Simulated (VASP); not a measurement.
# Electron bands of SnS bilayer

SnS bilayer; a = 4.346 Å and b = 4.068 Å in the plane. These bands were taken from a PBE calculation by VASP (a plane-wave cutoff of 350 eV and 7 × 8 × 1 k-points). Dots are the computed points. Zero is the top of the valence band.

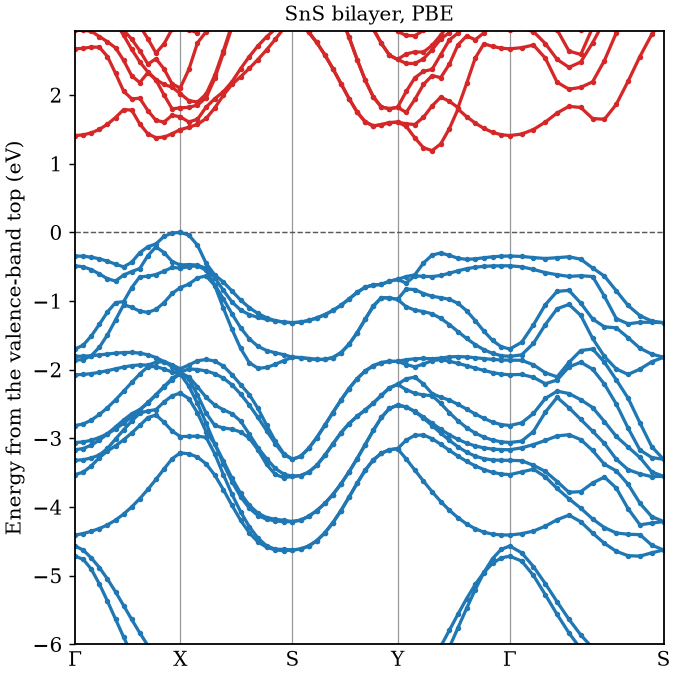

On the lines shown, the highest filled state is at X, the lowest empty one between Y and Γ (about 31 % of the way from Y). That makes an indirect gap of 1.19 eV. Vertical transitions start at 1.45 eV, between X and Γ (about 15 % of the way from X). PBE as a rule gives too small a gap, so the measured one is probably larger. Spin–orbit coupling is left out.

| point | highest filled (eV) | lowest empty (eV) | difference (eV) |
| --- | --- | --- | --- |
| Γ | −0.34 | 1.41 | 1.75 |
| X | 0.00 | 1.50 | 1.50 |
| S | −1.31 | 3.11 | 4.43 |
| Y | −0.68 | 1.61 | 2.29 |

Some of these levels lie outside the frame of the plot.

The run (VASP, SCF and bands, PBE+D3(BJ), SnS, 8 atoms, k-mesh 7×8×1, cutoff 350 eV) took 43 s on 4 MPI ranks of AMD EPYC 9R45 (Zen 5), shared host.
